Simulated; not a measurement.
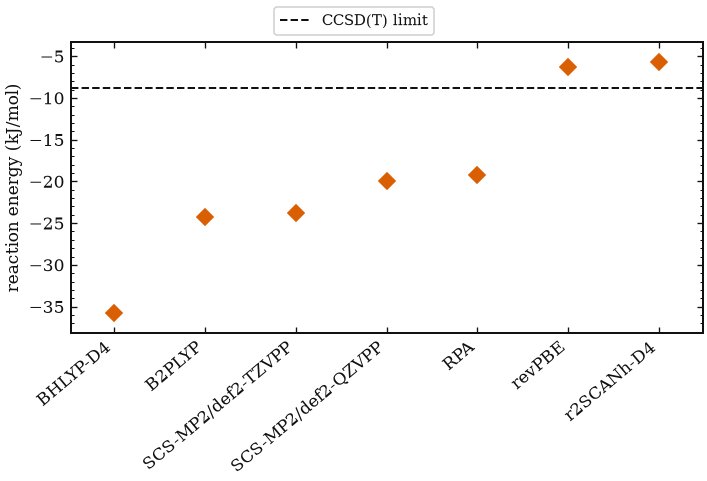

Electronic reaction energy of CH₆BClSn ([BH2][SnH2][CH2]Cl) + H₂ ([H][H]) → CH₅ClSn (Cl[CH2][SnH3]) + BH₃ (B) (SMILES in brackets) at several levels (functionals in def2-TZVPP unless a basis is named), isolated molecules at PBE0-D4 triple-zeta geometries, minima by their frequencies, no zero-point or thermal terms. The line is frozen-core CCSD(T) at the basis limit (MP2 extrapolated from triple and quadruple zeta, plus CCSD(T) less MP2 in a smaller set). B2PLYP and RPA hold a correlation term that converges slowly with the basis, so part of the distance to the limit is basis error. No dispersion term is added to B2PLYP and revPBE. The distance of SCS-MP2/def2-TZVPP and SCS-MP2/def2-QZVPP to the limit includes basis error. Core potentials past Kr. The limit lies 8.0 kJ/mol from CCSD(T)/def2-TZVPP, so the line itself is uncertain by a part of that.

**Which level comes closest to the line (CCSD(T) limit), and which misses most?**

Closest revPBE (−6.3 kJ/mol), against −8.8 kJ/mol; farthest BHLYP-D4 (−35.8 kJ/mol).

**Give the values.**

```tsv
level	kJ/mol	less CCSD(T) limit
BHLYP-D4	−35.8	−27.0
B2PLYP	−24.3	−15.5
SCS-MP2/def2-TZVPP	−23.8	−15.0
SCS-MP2/def2-QZVPP	−20.0	−11.2
RPA	−19.2	−10.3
revPBE	−6.3	2.6
r2SCANh-D4	−5.7	3.1
CCSD(T) limit	−8.8	0.0
```

Known limits of this run: outer-core shells are correlated without core-valence functions, which makes the correlated values less sure; spin-orbit coupling is left out, and with Sn it can shift these values; one conformer of each flexible molecule.
